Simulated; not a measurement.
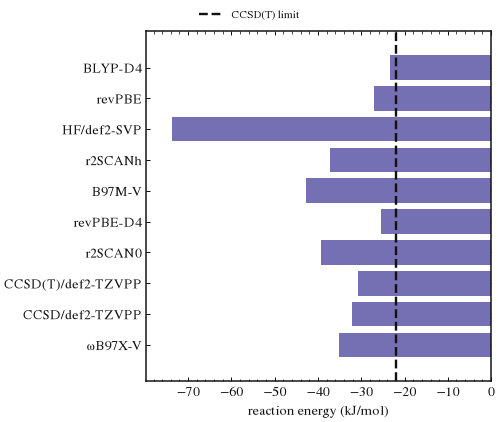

Electronic reaction energy of CH₄F₂Ge (F[CH](F)[GeH3]) + H₂O (O) → CH₂F₂O (OC(F)F) + GeH₄ ([GeH4]) (SMILES in brackets) at several levels (functionals in def2-TZVPP unless a basis is named), isolated molecules at PBE0-D4 triple-zeta geometries, minima by their frequencies, no zero-point or thermal terms. The line is frozen-core CCSD(T) at the basis limit (MP2 extrapolated from triple and quadruple zeta, plus CCSD(T) less MP2 in a smaller set). No dispersion term is added to revPBE, r2SCANh and r2SCAN0. The distance of HF/def2-SVP, CCSD(T)/def2-TZVPP and CCSD/def2-TZVPP to the limit includes basis error. The limit lies 8.9 kJ/mol from CCSD(T)/def2-TZVPP, so the line itself is uncertain by a part of that.

Q: What range do the values span, the line included?

A: From −73.8 kJ/mol (HF/def2-SVP) to −22.0 kJ/mol (CCSD(T) limit).

Q: Give the values.

A:
```tsv
level	kJ/mol	less CCSD(T) limit
BLYP-D4	−23.4	−1.4
revPBE	−27.0	−5.0
HF/def2-SVP	−73.8	−51.8
r2SCANh	−37.3	−15.3
B97M-V	−42.7	−20.7
revPBE-D4	−25.5	−3.5
r2SCAN0	−39.4	−17.4
CCSD(T)/def2-TZVPP	−30.9	−8.9
CCSD/def2-TZVPP	−32.2	−10.2
ωB97X-V	−35.2	−13.2
CCSD(T) limit	−22.0	0.0
```

Note: no scalar relativity up to krypton; outer-core shells are correlated without core-valence functions, which makes the correlated values less sure.
